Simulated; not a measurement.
## Geometry relaxation of BNH$_{3}$ClF$_{2}$

System: BNH$_{3}$ClF$_{2}$.
Method: UKS B3LYP-D4/def2-SVP.

It belongs to a series of runs on one base structure; here: end point A relaxed.

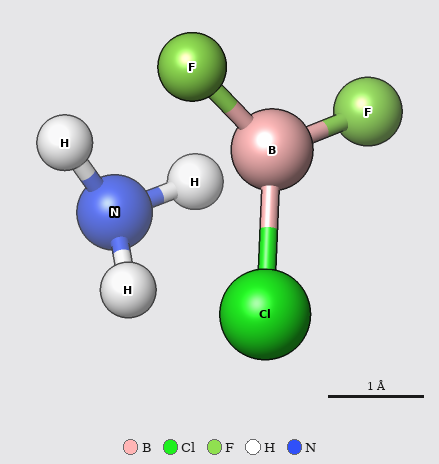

*The starting structure (ball-and-stick view, seen at a tilt).*

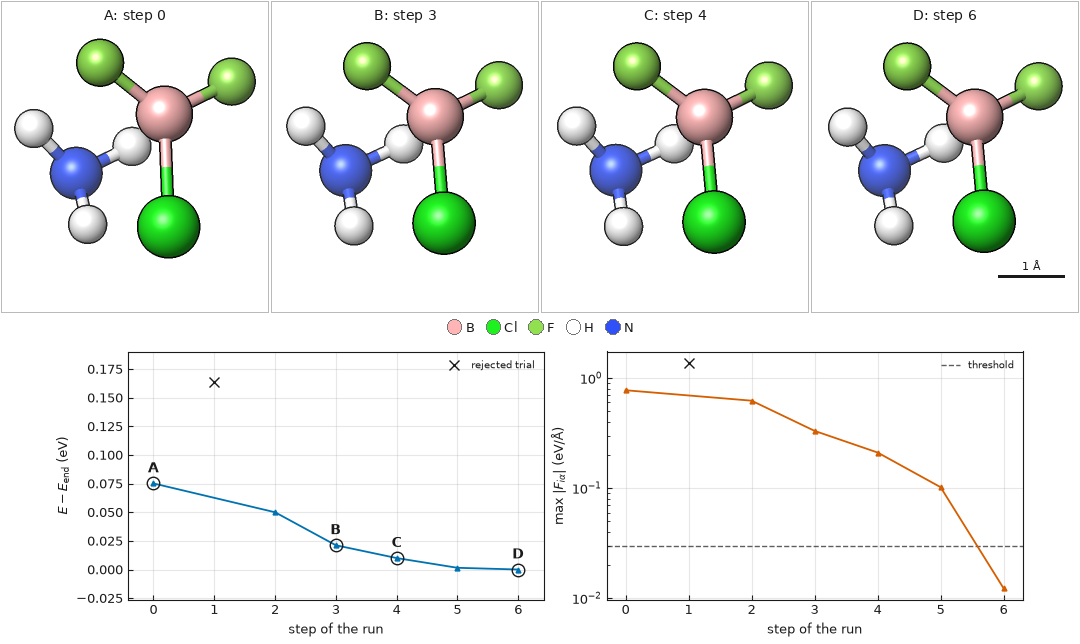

*Frames of the relaxation (ball-and-stick view, seen at an oblique angle) above the curves, on which the letters mark them (the first geometry is step 0 here and step 1 in the log).*

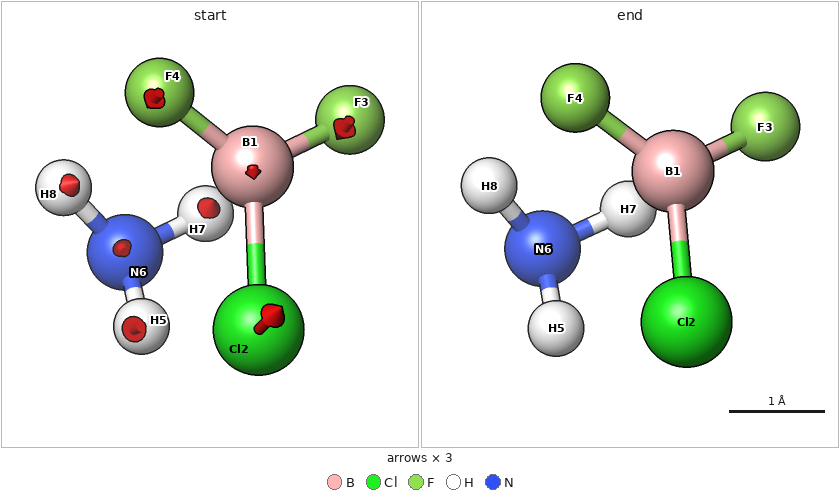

*Before (left) and after (right) the relaxation, at one scale (ball-and-stick view, seen at an oblique angle). The red arrows give the displacements, magnified 3 times.*

The largest move after the best rigid fit is that of Cl2, 0.20 Å. By element the largest moves are Cl 0.20 Å, H 0.15 Å, F 0.12 Å, N 0.08 Å, B 0.05 Å. Among the contacts that change: B1–Cl2 1.820 → 1.756 Å, B1–F3 1.311 → 1.317 Å, N6–H7 1.012 → 1.017 Å. Among the angles that change: H7–N6–H8 113.7° → 109.4°, H5–N6–H7 113.1° → 109.3°. Over 6 geometry steps the energy falls by 0.075 eV. Largest force component: 0.77 eV/Å at the start, 0.012 eV/Å at the end. The line search rejected the trial step at point 1 (counted from 0) and went back. (Atoms are counted from 1 in the order of the input.)

These pictures come from the run below.

## Input
```yaml
crystal:
  periodic: [false, false, false]
  atoms:
    - { symbol: B, position_ang: [-0.259946, 0.793269, -0.999738] }
    - { symbol: Cl, position_ang: [0.914919, -0.199321, -1.972735] }
    - { symbol: F, position_ang: [-1.541069, 0.52097, -1.057762] }
    - { symbol: F, position_ang: [0.154048, 1.886918, -0.407635] }
    - { symbol: H, position_ang: [0.805282, -1.163833, 0.475058] }
    - { symbol: "N", position_ang: [0.227554, -0.875191, 1.259471] }
    - { symbol: H, position_ang: [-0.762218, -1.008423, 1.094405] }
    - { symbol: H, position_ang: [0.461332, 0.045511, 1.608836] }
magnetization:
  spin_polarized: true
basis:
  gaussian: { orbitals: def2-SVP }
hamiltonian:
  xc: b3lyp
  dispersion: d4
relax:
  f_tol: 0.03
  max_steps: 50
```

Launched with:
```bash
dft run input.yaml --threads 2 --pin off --max-ram 3072MiB --backend cpu --events-out ev --progress --plain --runs-dir out
```

## Output
```
The last accepted step is kept in [file] (removed where the run ends without a failure and the disk answers)
Engine: dft, x86_64-unknown-linux-gnu
Functional definition: B3LYP
  parameter a0 = 0.2
  parameter ax = 0.72
  parameter ac = 0.81
  exchange = (1 - a0 - ax)*slater_x + ax*b88_x + a0*exact_x
  correlation = (1 - ac)*vwn_rpa_c + ac*lyp_c
939 factors; integrals over basis functions are off by at most 3.4e-4 eV
mean field evaluation 1: about -20159.7890 eV, gradient 4.3e1 eV
mean field evaluation 2: about -20147.1519 eV, gradient 6.7e1 eV
mean field evaluation 4: about -20166.5808 eV, gradient 3.3e0 eV
mean field evaluation 8: about -20166.6623 eV, gradient 1.2e-1 eV
mean field evaluation 16: about -20166.6624 eV, gradient 3.5e-5 eV
mean field -20166.66242082 eV, -741.1111745105 hartree, gradient 3.5e-5 eV, S^2 0.000000; 0 other end points of the search recorded, 0 dependent functions left out
the calculation of the forces begins
reference -20166.66263548 eV, -741.1111823991 hartree; 25, 25 occupied and 64, 64 virtual orbitals, 939 factors
relax step   1: F+E_penalty+E_count = -20166.88274177 eV  Δ(F+E_penalty+E_count) = +0.000e0 eV  max|allowed force component| = 7.746e-1 eV/Å  Δτ_max = 0.0000 Å  (28 SCF iters, accepted)
these checks for a lower state are left out or cut short: starts, cluster_reference, orbital_swaps, neighbouring_geometries, increment
939 factors; integrals over basis functions are off by at most 3.6e-4 eV
mean field -20166.57381889 eV, -741.1079184496 hartree, gradient 2.6e-5 eV, S^2 0.000000; 0 other end points of the search recorded, 0 dependent functions left out
the calculation of the forces begins
reference -20166.57403565 eV, -741.1079264152 hartree; 25, 25 occupied and 64, 64 virtual orbitals, 939 factors
relax step   2: F+E_penalty+E_count = -20166.79383367 eV  Δ(F+E_penalty+E_count) = +8.891e-2 eV  max|allowed force component| = 1.376e0 eV/Å  Δτ_max = 0.1905 Å  (34 SCF iters, rejected (line search))
these checks for a lower state are left out or cut short: starts, cluster_reference, orbital_swaps, neighbouring_geometries, increment
939 factors; integrals over basis functions are off by at most 3.5e-4 eV
mean field -20166.68820961 eV, -741.1121222309 hartree, gradient 2.1e-5 eV, S^2 0.000000; 0 other end points of the search recorded, 0 dependent functions left out
the calculation of the forces begins
reference -20166.68842650 eV, -741.1121302016 hartree; 25, 25 occupied and 64, 64 virtual orbitals, 939 factors
relax step   3: F+E_penalty+E_count = -20166.90791204 eV  Δ(F+E_penalty+E_count) = -2.517e-2 eV  max|allowed force component| = 6.226e-1 eV/Å  Δτ_max = 0.0913 Å  (29 SCF iters, accepted)
these checks for a lower state are left out or cut short: starts, cluster_reference, orbital_swaps, neighbouring_geometries, increment
939 factors; integrals over basis functions are off by at most 3.7e-4 eV
mean field evaluation 32: about -20166.6013 eV, gradient 3.4e0 eV
mean field -20166.71959711 eV, -741.1132757004 hartree, gradient 8.3e-6 eV, S^2 0.000000; 0 other end points of the search recorded, 0 dependent functions left out
the calculation of the forces begins
reference -20166.71981386 eV, -741.1132836657 hartree; 25, 25 occupied and 64, 64 virtual orbitals, 939 factors
relax step   4: F+E_penalty+E_count = -20166.93672398 eV  Δ(F+E_penalty+E_count) = -2.881e-2 eV  max|allowed force component| = 3.310e-1 eV/Å  Δτ_max = 0.1000 Å  (30 SCF iters, accepted)
these checks for a lower state are left out or cut short: starts, cluster_reference, orbital_swaps, neighbouring_geometries, increment
939 factors; integrals over basis functions are off by at most 3.7e-4 eV
mean field -20166.72944525 eV, -741.1136376127 hartree, gradient 2.6e-5 eV, S^2 0.000000; 0 other end points of the search recorded, 0 dependent functions left out
the calculation of the forces begins
reference -20166.72966108 eV, -741.1136455442 hartree; 25, 25 occupied and 64, 64 virtual orbitals, 939 factors
relax step   5: F+E_penalty+E_count = -20166.94790889 eV  Δ(F+E_penalty+E_count) = -1.118e-2 eV  max|allowed force component| = 2.105e-1 eV/Å  Δτ_max = 0.0267 Å  (29 SCF iters, accepted)
these checks for a lower state are left out or cut short: starts, cluster_reference, orbital_swaps, neighbouring_geometries, increment
939 factors; integrals over basis functions are off by at most 4.0e-4 eV
mean field -20166.73914465 eV, -741.1139940591 hartree, gradient 7.9e-6 eV, S^2 0.000000; 0 other end points of the search recorded, 0 dependent functions left out
the calculation of the forces begins
reference -20166.73936147 eV, -741.1140020270 hartree; 25, 25 occupied and 64, 64 virtual orbitals, 939 factors
relax step   6: F+E_penalty+E_count = -20166.95640837 eV  Δ(F+E_penalty+E_count) = -8.499e-3 eV  max|allowed force component| = 1.019e-1 eV/Å  Δτ_max = 0.0323 Å  (31 SCF iters, accepted)
these checks for a lower state are left out or cut short: starts, cluster_reference, orbital_swaps, neighbouring_geometries, increment
939 factors; integrals over basis functions are off by at most 4.0e-4 eV
mean field -20166.74142885 eV, -741.1140780020 hartree, gradient 2.6e-5 eV, S^2 0.000000; 0 other end points of the search recorded, 0 dependent functions left out
the calculation of the forces begins
reference -20166.74164587 eV, -741.1140859771 hartree; 25, 25 occupied and 64, 64 virtual orbitals, 939 factors
relax step   7: F+E_penalty+E_count = -20166.95790530 eV  Δ(F+E_penalty+E_count) = -1.497e-3 eV  max|allowed force component| = 1.229e-2 eV/Å  Δτ_max = 0.0151 Å  (30 SCF iters, accepted)
939 factors; integrals over basis functions are off by at most 4.0e-4 eV
mean field evaluation 64: about -20166.5566 eV, gradient 5.5e0 eV
mean field -20166.74142885 eV, -741.1140780020 hartree, gradient 2.6e-5 eV, S^2 0.000000; 1 other end points of the search recorded, 0 dependent functions left out
the calculation of the forces begins
reference -20166.74164587 eV, -741.1140859771 hartree; 25, 25 occupied and 64, 64 virtual orbitals, 939 factors
Total energy: -20166.95812231 eV, -741.1220413399 hartree
Atom 0 at    -0.228306     0.768981    -1.033151 Å, force     0.005120    -0.002939     0.002491 eV/Å
Atom 1 at     0.874110    -0.066481    -2.114996 Å, force    -0.000911     0.001459     0.000299 eV/Å
Atom 2 at    -1.500501     0.432155    -0.991114 Å, force    -0.002516     0.001398    -0.003339 eV/Å
Atom 3 at     0.183318     1.809282    -0.338732 Å, force    -0.001320     0.001313    -0.003351 eV/Å
Atom 4 at     0.802128    -1.242103     0.602332 Å, force    -0.010263     0.010876     0.000726 eV/Å
Atom 5 at     0.197361    -0.873772     1.332898 Å, force    -0.000437    -0.002548     0.006238 eV/Å
Atom 6 at    -0.771393    -0.924464     1.025986 Å, force     0.012285     0.001620     0.001725 eV/Å
Atom 7 at     0.443185     0.096301     1.516676 Å, force    -0.001959    -0.011179    -0.004789 eV/Å
Dipole moment:     0.008544     0.070986    -0.171094 e Å
```

## Trajectory as extended XYZ (Å, eV, eV/Å), 7 frames, from step=1 to step=7
```
8
Properties=species:S:1:pos:R:3:forces:R:3 step=1 energy=-20166.88274
B    -0.2599    0.7933   -0.9997    0.7746  -0.6255  -0.7236
Cl    0.9149   -0.1993   -1.9727   -0.6960   0.6246   0.4860
F    -1.5411    0.5210   -1.0578   -0.0681  -0.0963   0.0792
F     0.1540    1.8869   -0.4076    0.0586   0.0219   0.1362
H     0.8053   -1.1638    0.4751   -0.1269   0.0926   0.1160
N     0.2276   -0.8752    1.2595    0.1470  -0.1918   0.0320
H    -0.7622   -1.0084    1.0944   -0.0576   0.0762  -0.0680
H     0.4613    0.0455    1.6088   -0.0317   0.0984  -0.0579
8
Properties=species:S:1:pos:R:3:forces:R:3 step=2 energy=-20166.79383 accepted=F
B    -0.2305    0.7967   -1.0842    0.1343  -0.8395   1.3760
Cl    0.9111   -0.1220   -2.1234   -0.7325   0.7661   0.2906
F    -1.4943    0.3917   -0.9258    0.7723   0.4975  -0.7030
F     0.2055    1.7655   -0.2742   -0.2301  -0.2993  -1.0778
H     0.7914   -1.1721    0.5256   -0.1161   0.1191   0.0373
N     0.1882   -0.8320    1.2688    0.1292  -0.3357   0.3406
H    -0.7970   -0.9374    1.0498    0.1064   0.1164  -0.0945
H     0.4255    0.1094    1.5635   -0.0634  -0.0245  -0.1693
8
Properties=species:S:1:pos:R:3:forces:R:3 step=3 energy=-20166.90791
B    -0.2422    0.7982   -1.0559    0.3509  -0.6226   0.3674
Cl    0.9029   -0.1492   -2.0464   -0.4372   0.4721   0.1410
F    -1.5144    0.4562   -0.9992    0.1599   0.1718  -0.2382
F     0.1830    1.8260   -0.3483   -0.0699  -0.0024  -0.3198
H     0.7942   -1.1639    0.5021   -0.0372   0.0601  -0.0293
N     0.2106   -0.8609    1.2727    0.0783  -0.2371   0.2852
H    -0.7777   -0.9783    1.0810    0.0124   0.1097  -0.0868
H     0.4436    0.0717    1.5940   -0.0572   0.0483  -0.1194
8
Properties=species:S:1:pos:R:3:forces:R:3 step=4 energy=-20166.93672
B    -0.2327    0.7813   -1.0458    0.1198  -0.2430   0.1696
Cl    0.8855   -0.0966   -2.1129   -0.3310   0.2980   0.2326
F    -1.5109    0.4479   -0.9947    0.2794   0.1004  -0.1279
F     0.1875    1.8191   -0.3437   -0.0660  -0.1666  -0.2539
H     0.8160   -1.2258    0.5775   -0.1230   0.1272   0.0382
N     0.1988   -0.8581    1.2971    0.0807  -0.1704   0.1474
H    -0.7822   -0.9590    1.0557    0.0789   0.0805  -0.0757
H     0.4378    0.0910    1.5668   -0.0389  -0.0261  -0.1302
8
Properties=species:S:1:pos:R:3:forces:R:3 step=5 energy=-20166.94791
B    -0.2266    0.7644   -1.0261   -0.0901   0.0355   0.1329
Cl    0.8747   -0.0864   -2.1045   -0.0608   0.0552   0.0399
F    -1.5084    0.4437   -0.9919    0.2105   0.0486  -0.0291
F     0.1891    1.8153   -0.3412   -0.0540  -0.1540  -0.1247
H     0.8205   -1.2367    0.5864   -0.1490   0.1413   0.0726
N     0.1962   -0.8532    1.2933    0.0751  -0.1288   0.0838
H    -0.7823   -0.9480    1.0374    0.0939   0.0566  -0.0599
H     0.4368    0.1008    1.5465   -0.0256  -0.0544  -0.1154
8
Properties=species:S:1:pos:R:3:forces:R:3 step=6 energy=-20166.95641
B    -0.2303    0.7691   -1.0279    0.0732  -0.0589  -0.0225
Cl    0.8728   -0.0758   -2.1082   -0.0584   0.0510   0.0432
F    -1.5034    0.4382   -0.9856   -0.0308  -0.0146  -0.0230
F     0.1831    1.8106   -0.3371    0.0202   0.0220  -0.0066
H     0.8146   -1.2489    0.6075   -0.1019   0.0848   0.0707
N     0.1957   -0.8674    1.3223    0.0241  -0.0133  -0.0220
H    -0.7732   -0.9283    1.0139    0.0984   0.0189   0.0070
H     0.4407    0.1024    1.5150   -0.0248  -0.0899  -0.0468
8
Properties=species:S:1:pos:R:3:forces:R:3 step=7 energy=-20166.95790
B    -0.2283    0.7690   -1.0332    0.0051  -0.0029   0.0025
Cl    0.8741   -0.0665   -2.1150   -0.0009   0.0015   0.0003
F    -1.5005    0.4322   -0.9911   -0.0025   0.0014  -0.0033
F     0.1833    1.8093   -0.3387   -0.0013   0.0013  -0.0034
H     0.8021   -1.2421    0.6023   -0.0103   0.0109   0.0007
N     0.1974   -0.8738    1.3329   -0.0004  -0.0025   0.0062
H    -0.7714   -0.9245    1.0260    0.0123   0.0016   0.0017
H     0.4432    0.0963    1.5167   -0.0020  -0.0112  -0.0048
```

## Summary

```json
{"quantity": "outcome", "value": "converged"}
{"quantity": "total energy", "value": "−20166.9581 eV"}
{"quantity": "mean-field energy", "value": "−20166.7416 eV"}
{"quantity": "largest force (length of the vector) at the end", "value": "0.015 eV/Å"}
{"quantity": "hardware", "value": "2 threads of Intel Xeon (Sapphire Rapids), 16 GiB of memory available, shared host"}
{"quantity": "wall time", "value": "17 s (CPU time 32 s)"}
{"quantity": "peak memory", "value": "0.27 GiB"}
```
